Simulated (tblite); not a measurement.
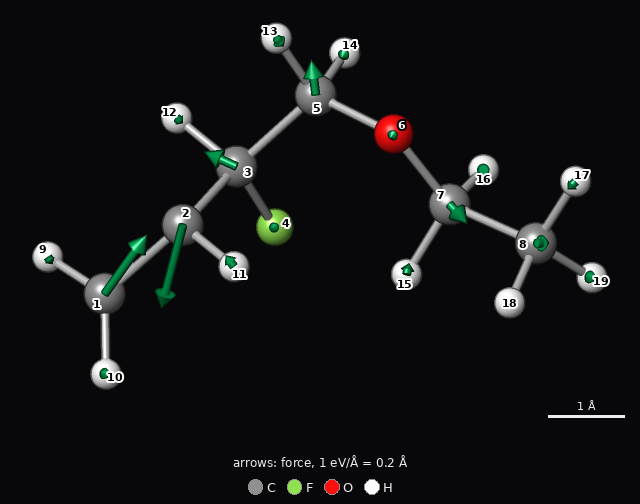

Starting geometry of C6H11FO (charge +1, multiplicity 2) with the computed forces as green arrows. A ball-and-stick model, seen at a tilt.

These are results of GFN2-xTB geometry optimisation, gas phase in tblite, not measurements. 

> Is this structure relaxed? If not, where do the atoms go?

It isn't relaxed: the largest force vector, on C2, is 6.37 eV/Å. The final displacements have little in common with the starting forces (cosine between the two patterns 0.23). The atom that moves furthest after the best rigid fit is H11 (1.58 Å). By element the largest moves are H 1.58 Å, C 0.87 Å, O 0.52 Å, F 0.50 Å. Among the contacts that change: C1–C2 1.502 → 1.335 Å, C3–C5 1.499 → 1.599 Å, C5–H13 1.129 → 1.092 Å, C5–H14 1.132 → 1.097 Å. Among the angles between lasting bonds that change: C1–C2–C3 110.5° → 122.9°, C1–C2–H11 111.6° → 121.4°, C2–C3–H12 105.4° → 113.1°. Among other motions, groups turn about C5–O6 by about 25°. After 136 geometry steps the energy has fallen by 1.932 eV.

Timing: the GFN2-xTB geometry optimisation behind this (19 atoms in its input) took 1.4 s (wall time) on one thread of Arm Neoverse N1, with a peak memory of 0.18 GiB. The host was shared, so the time is rough.
